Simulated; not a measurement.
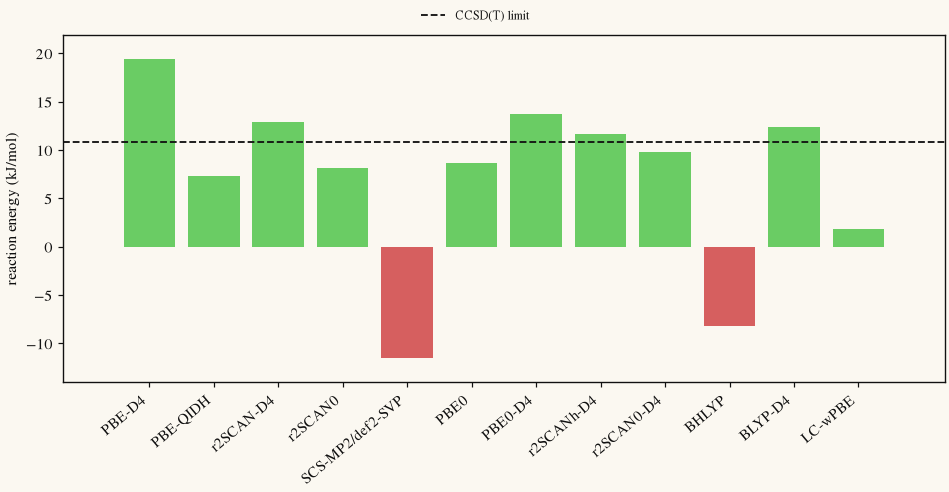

Electronic reaction energy of SiSbH₄F (F[SiH2][SbH2]) + H₂ ([H][H]) → SbH₃ ([SbH3]) + SiH₃F (F[SiH3]) (SMILES in brackets) at several levels (functionals in def2-TZVPP unless a basis is named), isolated molecules at PBE0-D4 triple-zeta geometries, minima by their frequencies, no zero-point or thermal terms. The line is frozen-core CCSD(T) at the basis limit (MP2 extrapolated from triple and quadruple zeta, plus CCSD(T) less MP2 in a smaller set). PBE-QIDH holds a correlation term that converges slowly with the basis, so part of the distance to the limit is basis error. No dispersion term is added to PBE-QIDH, r2SCAN0, PBE0, BHLYP and LC-wPBE. The distance of SCS-MP2/def2-SVP to the limit includes basis error. Core potentials past Kr. The limit lies 9.8 kJ/mol from CCSD(T)/def2-TZVPP, so the line itself is uncertain by a part of that.

Q: Which level comes closest to the line (CCSD(T) limit), and which misses most?

A: Closest r2SCANh-D4 (11.7 kJ/mol), against 10.8 kJ/mol; farthest SCS-MP2/def2-SVP (−11.5 kJ/mol).

Q: What do zero-point energy and temperature add?

A: Zero-point change 7.9 kJ/mol; at 298.15 K and 1 bar the CCSD(T) limit plus thermal terms gives an enthalpy of reaction of 14.2 and a free energy of 10.5 kJ/mol (harmonic PBE0-D4 modes, ideal gas).

Known limits of this run: outer-core shells are correlated without core-valence functions, which makes the correlated values less sure; spin-orbit coupling is left out, and with Sb it can shift these values.
